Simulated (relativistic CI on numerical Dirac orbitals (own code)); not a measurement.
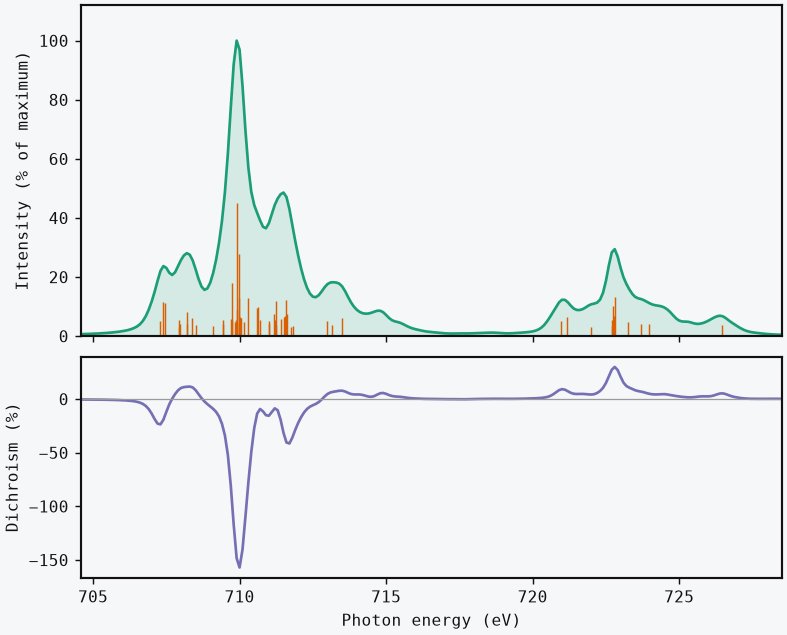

Computed core-level spectrum (absorption) of an ion of charge +2 in a field of Oh symmetry with 10Dq = 15,150 cm⁻¹. Sticks are the strongest transitions, on a scale of their own. Multiplet model: relativistic Dirac–Coulomb–Breit theory, one configuration a step, Slater integrals scaled by 0.9, 300 K, Voigt broadening (Lorentzian 0.4 eV, Gaussian 0.3 eV full widths), computed with a radial Dirac CI code. Dichroism is for the ground state at zero temperature, magnetised by an exchange field of 10 meV on Sz.

### Which element and which edge or line is it?

L₂,₃ X-ray absorption of Fe²⁺, initial configuration [Ar] 3d⁶. The main maxima lie at 707.4 eV (24), 708.2 eV (28), 709.9 eV (100), 711.5 eV (49), 713.2 eV (18), 714.8 eV (9), 721.0 eV (12) and 722.8 eV (29), heights in % of the largest; the centroid is at 713.4 eV. The lower edge holds 0.77 of the intensity (branching ratio, edges parted at 717 eV, split at the minimum of the curve and uncertain by about 0.02), and the core spin-orbit splitting of the orbitals is 13.0 eV. The ground state has S = 2.00. The circular dichroism (Δm = −1 less Δm = +1) is largest at 710.0 eV, −157 % of the isotropic maximum; its integrals over the lower and upper edge are −0.145 and 0.047 of the sum over the three polarisations. The magnetised ground state has ⟨Lz⟩ = −0.76 and ⟨Sz⟩ = −1.74.

Caveat: free-ion energies, so absolute edge positions are off by a few eV from solids.
